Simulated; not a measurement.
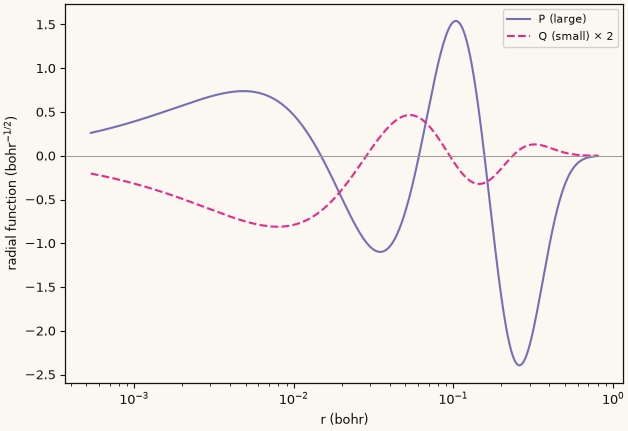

Pu⁷⁵⁺ (Z = 94, 19 electrons); electrons: [Ar] 4s1. Level of theory: Dirac Kohn-Sham, PBE, spin-unpolarised, spherical densities, finite nucleus. Computed with the in-house radial solver.

```
Z 94
configuration [Ar] 4s1
relativity Dirac
functional pbe,pbe
spin unpolarised
j_filling energy
nucleus finite rms 5.8948 fm
c 137.035999084
```

The plot shows the large and small radial components of one occupied spinor.

Question: Which spinor (n, l, j) is it?

Answer: It is 4s1/2. The spinor has κ = −1: the large component has l = 0 and 3 radial nodes (r = 0.0148, 0.0608 and 0.156 bohr), the small one has l = 1. The small component carries 0.63 % of the norm; ⟨r⟩ = 0.257 bohr and the eigenvalue is −5983 eV. The nodes of P give n − l − 1 and its extent picks the shell; Q has as many nodes as P for κ < 0 and one more for κ > 0.

Cost: the run behind this needed 0.06 s on one thread (processor not recorded).
